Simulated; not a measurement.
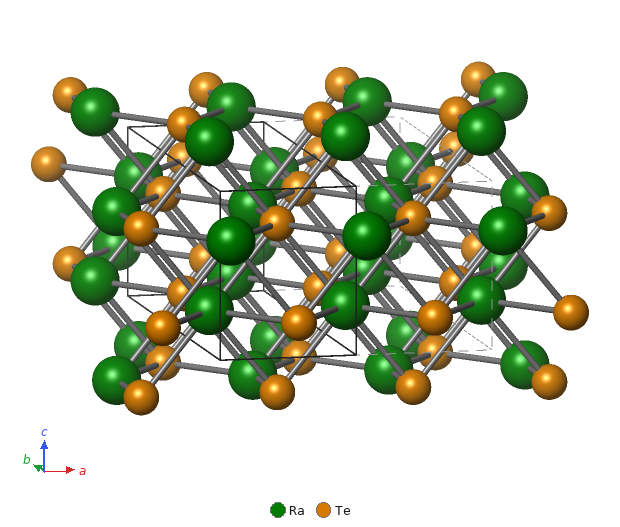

System RaTe (space group Cmcm, No. 63); source of the atomic positions: the end point of a relaxation at fixed volume with the program, DFT PBEsol, scalar-relativistic, plane waves, PAW; the starting structure was generated, so it need not be a known form of this composition.

Bonds are taken as Ra–Te below 4.3 Å. Simplification: prune 0- and 1-connected atoms, fold 2-connected ones into links.

Q: What kind of net remains, and which atoms are its nodes?

A: A uninodal 7-connected, three-periodic net: Ra and Te are 7-connected nodes.

Q: Is the net interpenetrated?

A: It is a single net, without interpenetration.

Q: Give the point symbol of each node (shortest cycle at each angle).

A: Ra and Te: 4¹⁷·6⁴.

The simplified net, drawn on the atoms' positions. Nodes are coloured by element. Short stubs are edges that leave the cut-out.

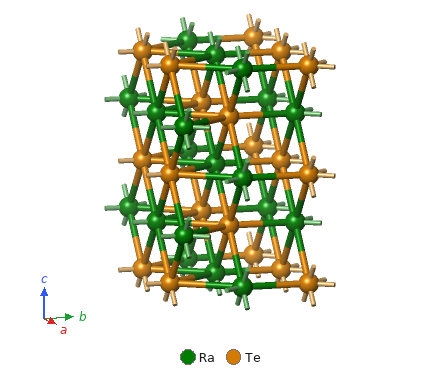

Time and hardware: the PBEsol fixed-volume relaxation behind this (4 atoms in its input) needed 16 s (wall time) on 4 threads (processor not recorded). Command: `dft run input.yaml --threads 4 --pin off --max-ram 4096MiB --backend cpu --events-out ev --progress --plain --runs-dir out`. The program was a development build.
